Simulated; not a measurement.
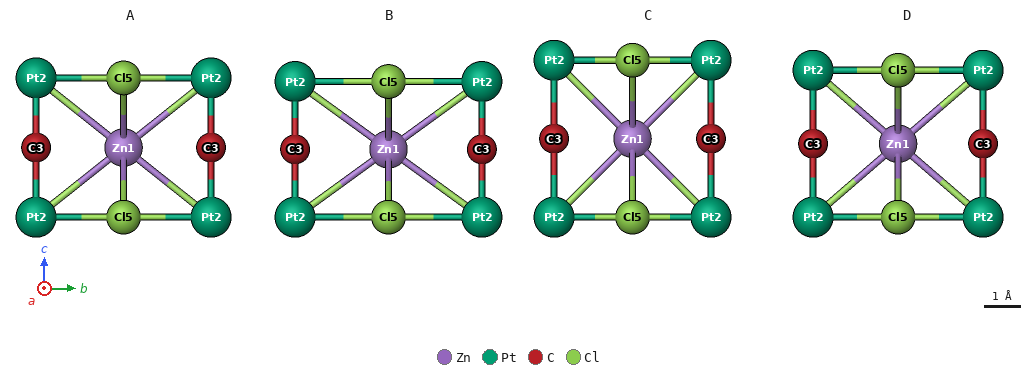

4 geometries from one relaxation of crystalline ZnPtCCl2 (a generated structure, set up in P4/mmm) (coarse preliminary run), in shuffled order. A ball-and-stick model of the cell of the calculation, seen along the a axis.

The calculation used DFT PBE, scalar-relativistic, plane waves, PAW. Settings: plane-wave cutoff 420 eV; k-point mesh 4 × 4 × 4; occupations gaussian; smearing width 0.1 eV; collinear spin; cell and atoms relaxed; force threshold 0.04 eV/Å; at most 70 steps.

Question: Put them in the order of the run, from the start to the converged end.

Answer: C, D, A, B. They are steps 0, 2, 3, 8, at +636 meV per atom, +207 meV per atom, +86.5 meV per atom relative to the last. Over 6 accepted moves (8 points after the start) the energy falls by 636 meV per atom. All forces vanish by symmetry, so only the cell relaxes. Pressure: 18.89 GPa at the start and 0.27 GPa at the end. The SCF was repeated twice at an unchanged geometry on a basis and grid sized afresh for the cell, which shifted the energy by 19.2 meV per atom at most. No atom moves by more than 0.005 Å relative to the cell. The volume changes by +22.6 %, with a = b 4.386 → 5.222 Å (+19.1 %), c 4.386 → 3.792 Å (−13.5 %). Among the contacts that change: Cl–Pt 2.193 → 2.611 Å, C–Pt 2.193 → 1.896 Å, Cl–Zn 3.101 → 3.227 Å. The space group stays P4/mmm (No. 123). The program noted that the starting moments weren't kept. The run may lie on a higher electronic state than the lowest, so the end point isn't shown to be the ground-state structure. Cost: 2 min on 1 thread of Intel(R) Xeon(R) Platinum 8175M CPU @ 2.50GHz (Skylake/Cascade Lake) (shared host), peak memory 0.51 GiB.
